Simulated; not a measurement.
A series of calculations on Si$_{2}$H$_{6}$Cl$_{2}$

Part 1: Relaxation

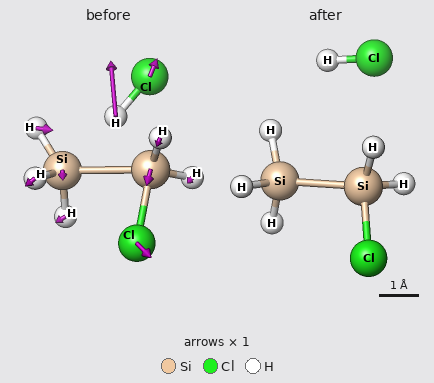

The structure of Si$_{2}$H$_{6}$Cl$_{2}$ (started from a transition state, displaced along its imaginary mode) before (left) and after (right) a relaxation, at one scale. The purple arrows give the displacements, at their true length.

The picture is a ball-and-stick view, seen at a tilt.

Method: RKS PBE0-D4/def2-TZVP. Settings: force threshold 0.005 eV/Å; at most 200 steps.

Question: What changed between the two?

Answer: An H atom moves most after the best rigid fit: 1.65 Å. Largest moves by element: H 1.65 Å, Cl 0.64 Å, Si 0.48 Å. Near-neighbour distances that change, for instance: H–Si 1.867 → 3.854 Å, H–Si 1.969 → 3.491 Å, Cl–Si 2.652 → 3.620 Å, Cl–H 1.377 → 1.280 Å. Among the angles between lasting bonds that change: Cl–Si–Si 87.1° → 106.1°, Si–Si–H 126.1° → 111.9°, Si–Si–H 99.3° → 109.4°. Over 19 accepted moves (21 points after the start) the energy falls by 22.9 kcal/mol. The largest force component goes from 1.1 to 0.003 eV/Å. The line search rejected the trial steps at points 11, 14 of the run, counted from 0.

Part 2: Relaxation

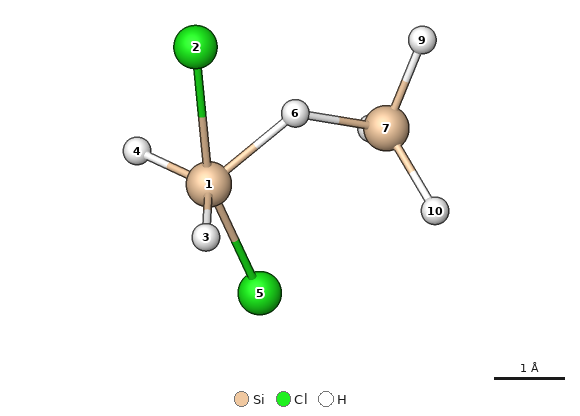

Starting structure of Si2H6Cl2 (started from a transition state, displaced along its imaginary mode). The picture is a ball-and-stick view, seen at a tilt.

All numbers below come from an electronic-structure code, RKS PBE0-D4/def2-TZVP.

Input file:
```yaml
crystal:
  periodic: [false, false, false]
  atoms:
    - {symbol: Si, position_ang: [-0.406275, -1.079294, -0.616729]}
    - {symbol: Cl, position_ang: [1.505968, -2.077065, 0.372306]}
    - {symbol: H, position_ang: [0.248550, -1.254004, -1.935710]}
    - {symbol: H, position_ang: [-1.251364, -1.944598, 0.171655]}
    - {symbol: Cl, position_ang: [-1.933899, 0.323397, -1.215496]}
    - {symbol: H, position_ang: [0.613993, -0.195827, 0.284456]}
    - {symbol: Si, position_ang: [0.302370, 1.296167, 0.637775]}
    - {symbol: H, position_ang: [-0.975291, 1.474383, 1.397094]}
    - {symbol: H, position_ang: [1.492194, 1.340104, 1.494599]}
    - {symbol: H, position_ang: [0.403754, 2.116638, -0.589951]}
basis:
  gaussian: {orbitals: def2-TZVP}
hamiltonian: {xc: pbe0, dispersion: d4}
relax: {f_tol: 0.005, max_steps: 200}
```

Launched with:
```bash
dft run in.yaml --threads 4 --pin off --events-out ev --progress --plain --max-ram 9574MiB
```

Q: Where does the relaxation end?

A: Over 22 geometry steps the energy falls by 189.4 kJ/mol. The largest force component goes from 0.95 to 0.0039 eV/Å. The atom that moves furthest after the best rigid fit is H9 (1.71 Å). Largest moves by element: H 1.71 Å, Si 1.26 Å, Cl 0.81 Å. Near-neighbour distances that change, for instance: Si1–H6 1.623 → 4.303 Å, Si1–Si7 2.778 → 4.984 Å, Cl5–Si7 3.063 → 3.828 Å, Si1–Cl2 2.373 → 2.039 Å. Bonds break, among them: Si1–H6 (1.62 → 4.30 Å). Among the angles between lasting bonds that change: Cl2–Si1–Cl5 163.6° → 110.1°, Cl2–Si1–H3 88.0° → 108.6°, H3–Si1–H4 132.3° → 112.8°.

Final geometry:

```xyz
10

Si   -0.7863   -2.1123   -1.2205
Cl    0.8820   -2.3428   -0.0704
H    -0.4318   -2.3930   -2.6249
H    -1.8382   -3.0095   -0.7055
Cl   -1.4641   -0.1902   -1.0986
H     1.4630    0.7190    1.1123
Si    0.7269    2.0069    1.1426
H    -0.6253    1.7964    1.7179
H     1.4706    2.9812    1.9829
H     0.6033    2.5442   -0.2358
```

After the run, drawn alike:

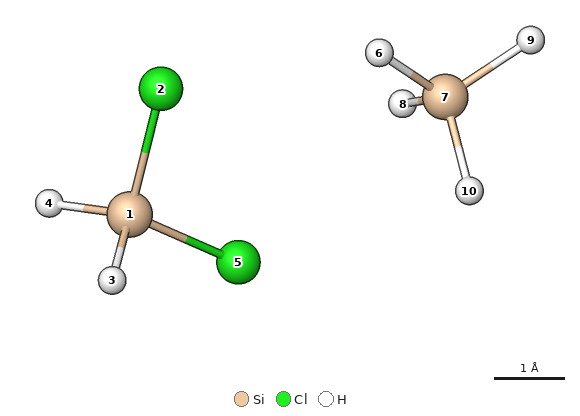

Part 3: Reaction

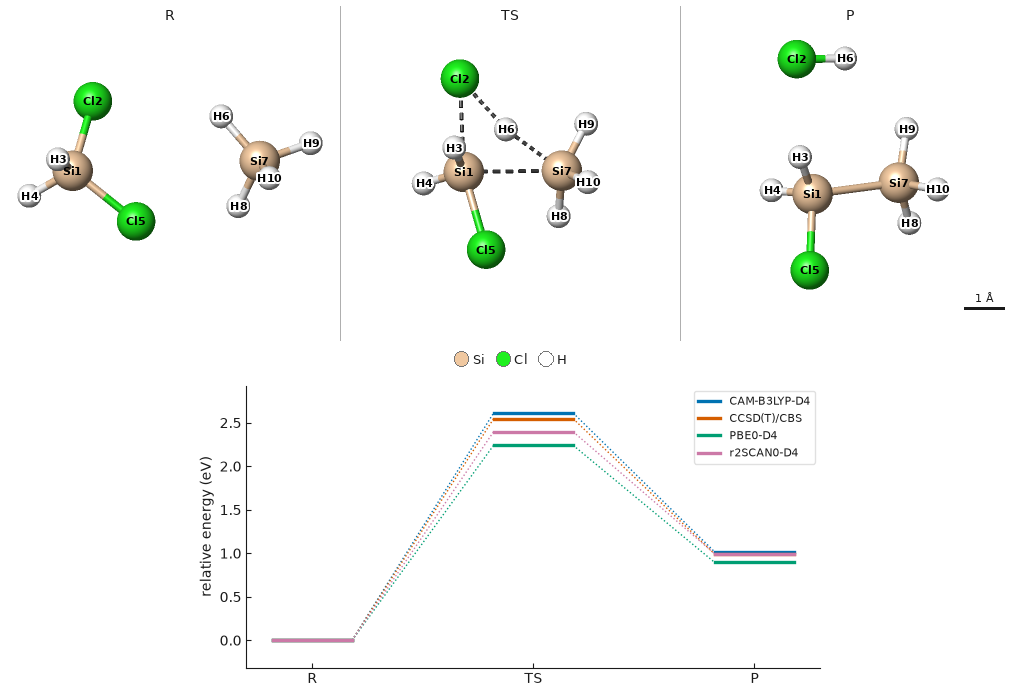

A reaction step of Si$_{2}$H$_{6}$Cl$_{2}$, with its energy diagram. A ball-and-stick model, seen from a free direction. Dashed sticks mark bonds that form or break.

Stationary points at PBE0-D4/def2-TZVP, single-point energies with CAM-B3LYP-D4, CCSD(T)/CBS, PBE0-D4, r2SCAN0-D4 (def2-TZVPP where no basis is named). The energies are electronic, without zero-point or thermal terms, and both ends are the relaxed geometries reached downhill from the saddle, with any fragments still in contact. CCSD(T)/CBS stands for a frozen-core estimate: MP2 correlation extrapolated from def2-TZVPP and def2-QZVPP, CCSD(T) minus MP2 from the smaller set.

Q: Describe the step and its energetics.

A: Counted by bonded pieces, R holds SiH₂Cl₂ + SiH₄ and P holds HCl + Si₂H₅Cl. From R over the saddle to P, bonds form: Si1–Si7 (4.98 → 2.60 → 2.34 Å), Cl2–H6 (3.33 → 1.73 → 1.28 Å). Bonds break: Si1–Cl2 (2.04 → 2.51 → 3.62 Å), H6–Si7 (1.48 → 1.75 → 3.49 Å). The saddle has one imaginary mode, 752i cm⁻¹. The end R keeps a soft imaginary mode of 29i cm⁻¹, so it isn't quite a minimum. With CAM-B3LYP-D4 the barrier is 2.61 eV from R and 1.60 eV from P, and P lies 1.02 eV above R.

```tsv
level	barrier from R (eV)	barrier from P (eV)	P less R (eV)
CAM-B3LYP-D4	2.61	1.60	1.02
CCSD(T)/CBS	2.55	1.55	0.99
PBE0-D4	2.24	1.35	0.89
r2SCAN0-D4	2.40	1.40	0.99
```

Against CCSD(T)/CBS, CAM-B3LYP-D4 comes closest on the barrier from R (+0.07 eV) and PBE0-D4 misses most (−0.31 eV).

Limits of the set-up: the start holds two separate molecules, 3.3 Å apart at their closest, whose relative position is a soft coordinate.

Part 4: Reaction

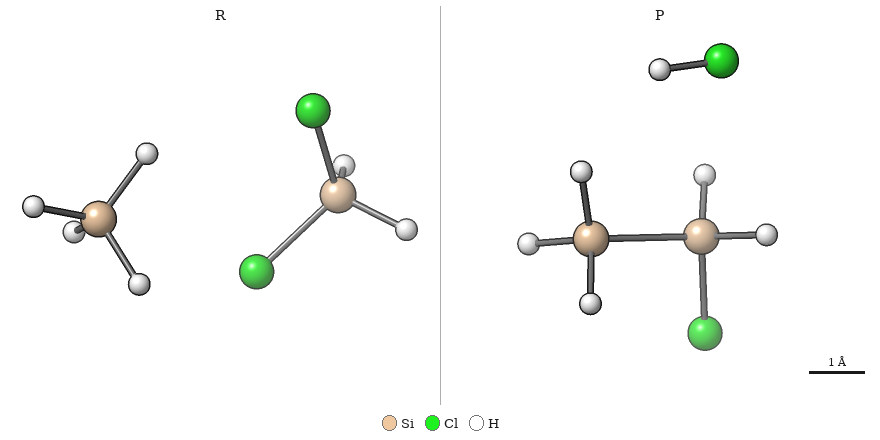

Reactant (R) and product (P) of one elementary step of Si₂H₆Cl₂. The picture is a ball-and-stick view, seen at a tilt.

Stationary points at PBE0-D4/def2-TZVP, single-point energies with CCSD(T)/CBS, PBE-QIDH, PBE0-D4, r2SCAN-D4 (def2-TZVPP where no basis is named). The energies are electronic, without zero-point or thermal terms, and both ends are the relaxed geometries reached downhill from the saddle, with any fragments still in contact. CCSD(T)/CBS stands for a frozen-core estimate: MP2 correlation extrapolated from def2-TZVPP and def2-QZVPP, CCSD(T) minus MP2 from the smaller set.

> Predict the saddle point between them and the barrier.

Counted by bonded pieces, R holds SiH₂Cl₂ + SiH₄ and P holds HCl + Si₂H₅Cl. From R over the saddle to P, bonds form: Si–Si (4.98 → 2.60 → 2.34 Å), Cl–H (3.33 → 1.73 → 1.28 Å). Bonds break: Cl–Si (2.04 → 2.51 → 3.62 Å), H–Si (1.48 → 1.75 → 3.49 Å). The saddle has one imaginary mode, 752i cm⁻¹. The end R keeps a soft imaginary mode of 29i cm⁻¹, so it isn't quite a minimum. With CCSD(T)/CBS the barrier is 2.55 eV from R and 1.55 eV from P, and P lies 0.99 eV above R.

```
      level  barrier from R (eV)  barrier from P (eV)  P less R (eV)
CCSD(T)/CBS                 2.55                 1.55           0.99
   PBE-QIDH                 2.49                 1.50           1.00
    PBE0-D4                 2.24                 1.35           0.89
  r2SCAN-D4                 2.24                 1.26           0.98
```

Against CCSD(T)/CBS, PBE-QIDH comes closest on the barrier from R (−0.05 eV) and r2SCAN-D4 misses most (−0.31 eV).

The saddle point in the same view, with dashed sticks for the bonds that form or break:

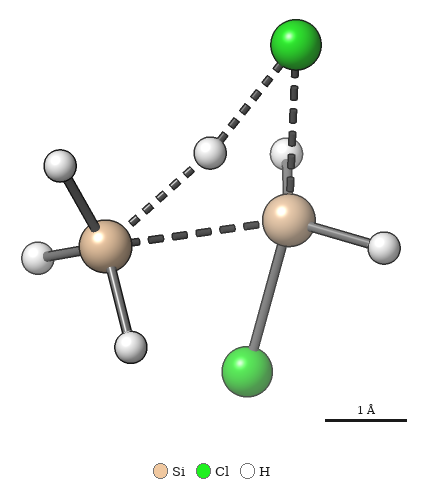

Limits of the set-up: the start holds two separate molecules, 3.3 Å apart at their closest, whose relative position is a soft coordinate.

Time and hardware: 20 of the runs behind this (inputs of 10 atoms) took 5.5 s to 3.5 min of wall time each (median 8 s), on 4 threads of Arm Neoverse N1. Among them: CAM-B3LYP-D4/def2-TZVPP (3 runs), 5.5 to 6 s each; PBE0-D4/def2-TZVPP (3 runs), 5.5 to 6.5 s each; r2SCAN-D4/def2-TZVPP (3 runs), 7 to 7.5 s each; r2SCAN0-D4/def2-TZVPP (3 runs), 8 to 9 s each; PBE0-D4/def2-TZVP (2 runs), 1.8 min each; PBE0-D4/def2-TZVP vibrational analysis (3 runs), 3.2 to 3.5 min each. Each time covers all that its run computed. The hosts were shared, and the program was a development build.
